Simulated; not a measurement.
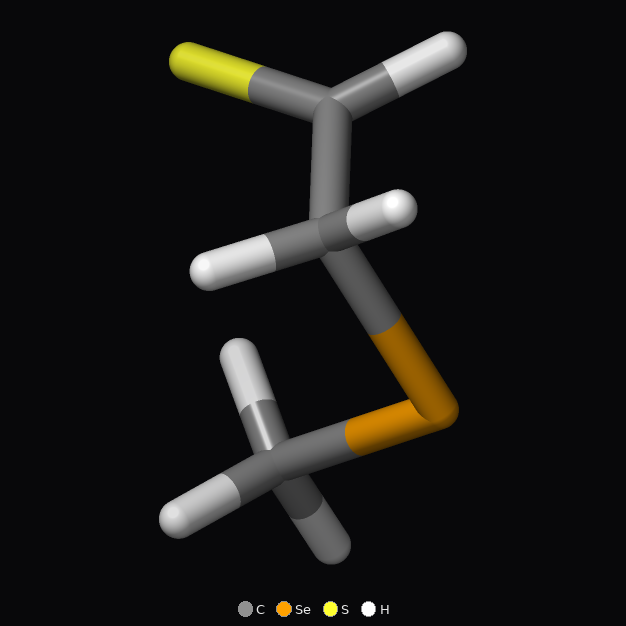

The computed structure is the end point of a PBE-D4/def2-SVP optimisation. No frequency run is at hand to confirm it as a minimum. Level of theory: RKS PBE-D4/def2-SVP.

### Estimate the dispersion correction.

−28.9 kJ/mol.

### Estimate the dipole moment.

1.83 D.

Time and hardware: the run behind this (11 atoms in its input) took 28 s of wall time on 4 threads of Arm Neoverse V1. The host was shared, and the program was a development build.
